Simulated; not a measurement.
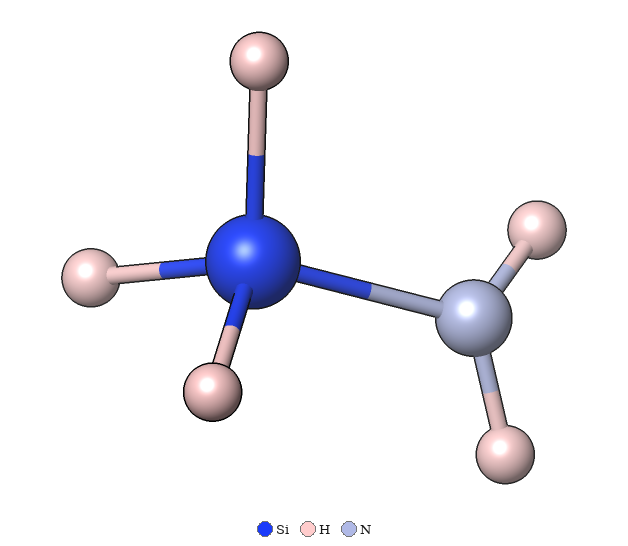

The picture shows a molecular structure as a ball-and-stick model. Every bond is drawn as one stick, whatever its order.

> Which formula does it have?

H₅NSi, 7 atoms: 5 hydrogen, 1 nitrogen and 1 silicon.

> How many sets of symmetry-equivalent atoms are there?

5: 1 Si, 2 H, 1 H, 1 N, 2 H.

The parts below concern this one geometry. Atoms keep their numbers from picture to picture. The geometry was computed by an optimisation with PBE0-D4/def2-TZVP.

## Geometry

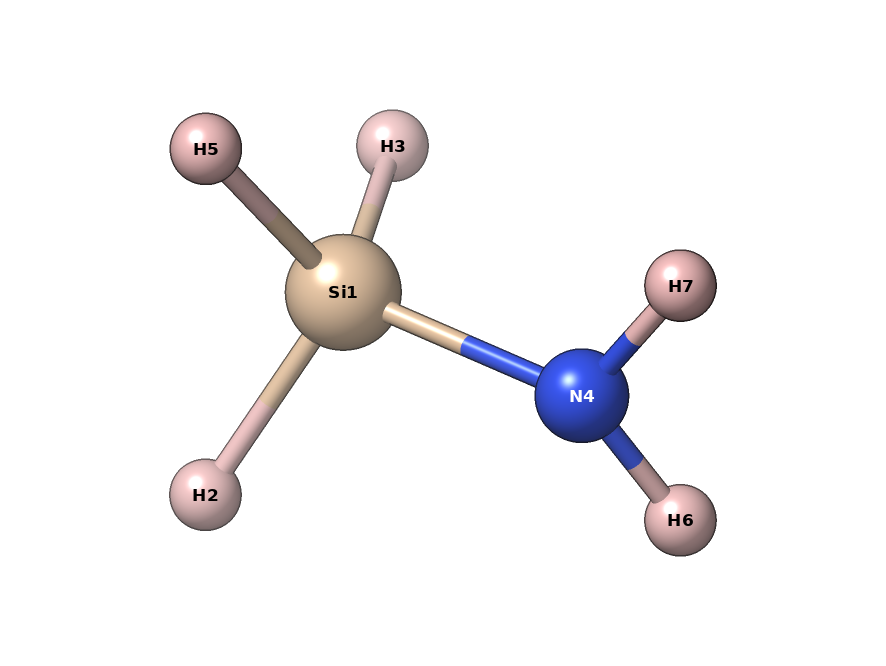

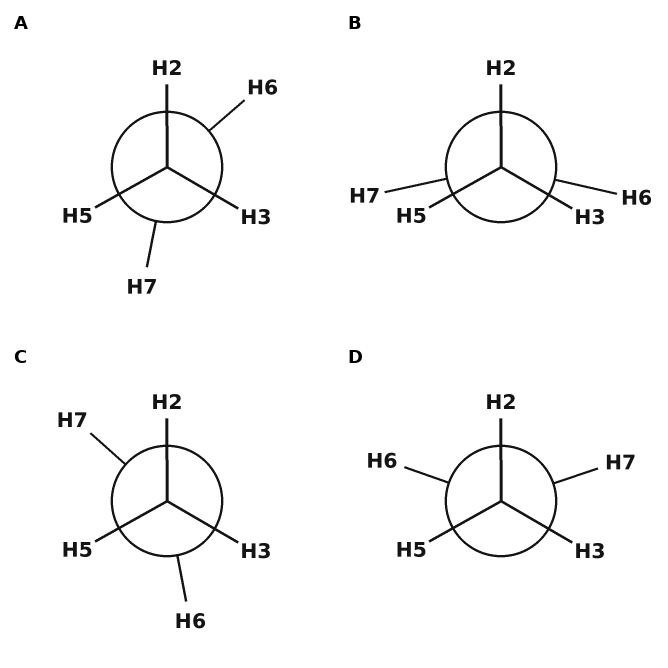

Atoms fade into the background with distance from the viewer. Bonds that would overlap in a projection are set slightly apart.

> Which Newman projection shows the view along Si1–N4, with Si1 in front?

A. The torsion angle H2–Si1–N4–H6 is 49°, synclinal (gauche).

## Vibrations

Harmonic vibrations computed with RKS PBE0-D4/def2-TZVP at a stationary point of the same level.

> List the wavenumbers.

15 modes: 177, 391, 625, 702, 852, 917, 924, 978, 984, 1585, 2176, 2227, 2232, 3602, 3694 cm⁻¹.

## Electronic properties

Properties computed with RKS PBE0-D4/def2-TZVPP.

> Estimate the dispersion correction.

−6.7 kJ/mol.

> Give the HOMO energy (Kohn–Sham orbital) at this level.

−7.42 eV.

> Give the LUMO energy (Kohn–Sham orbital) at this level.

0.34 eV.

## Dipole moment

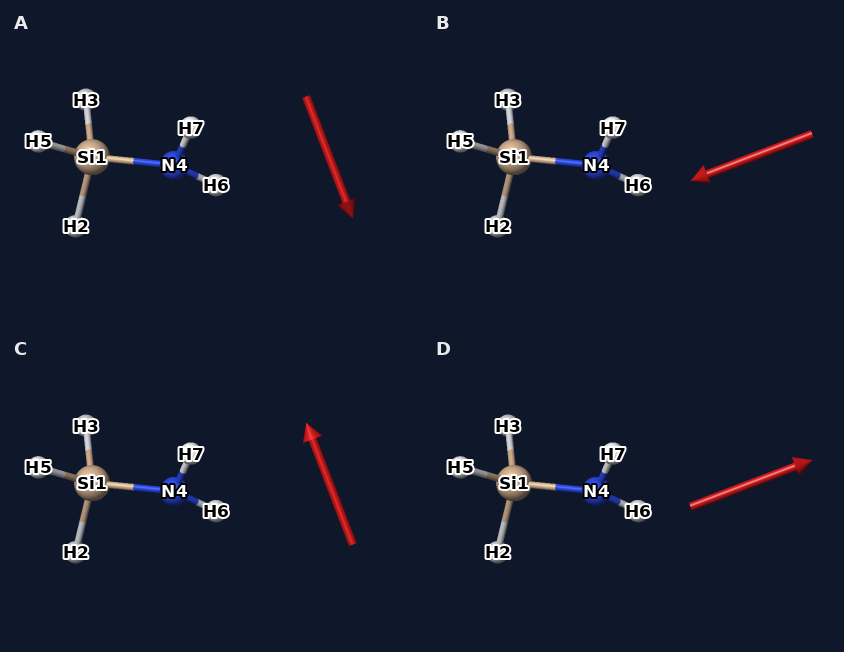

The same molecule four times, each with an arrow. Properties computed with RKS PBE0-D4/def2-TZVP.

> Which arrow points along the dipole moment, from the negative to the positive end?

D. The dipole moment is 1.37 D; it points from the side of H2, H5 to the side of H6, H7 (the outermost atoms at the two ends).

## Charges

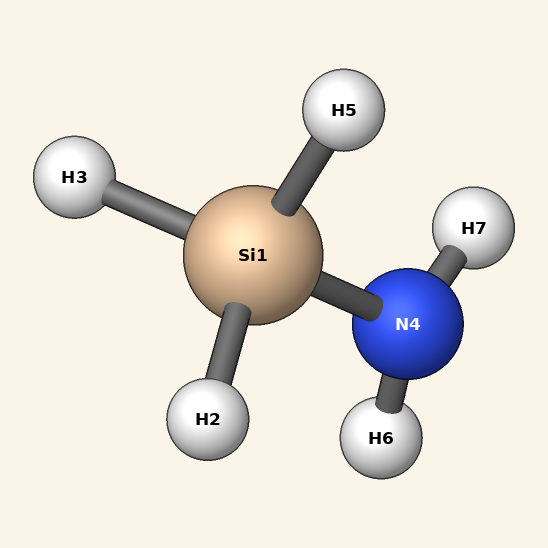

The questions are on Mulliken charges. Method: RKS PBE0-D4/def2-TZVP.

List the Mulliken charges.

```json
{"atom": "Si1", "value (e)": "0.28"}
{"atom": "H2", "value (e)": "−0.03"}
{"atom": "H3", "value (e)": "−0.05"}
{"atom": "N4", "value (e)": "−0.63"}
{"atom": "H5", "value (e)": "−0.03"}
{"atom": "H6", "value (e)": "0.24"}
{"atom": "H7", "value (e)": "0.24"}
```

Mulliken values depend strongly on the basis set and can even reverse the polarity of a bond.

Wall time of the runs with 7 atoms in the input: PBE0-D4/def2-TZVPP, 2 s; PBE0-D4/def2-TZVP relaxation, 15 s; PBE0-D4/def2-TZVP vibrational analysis, 48 s. They ran on 2 threads of Arm Neoverse N1. Launch command: `dft run in.yaml --threads 2 --pin off --events-out ev --progress --plain --max-ram 4352MiB`. Each time covers all that its run computed. The hosts were shared, and the program was a development build.
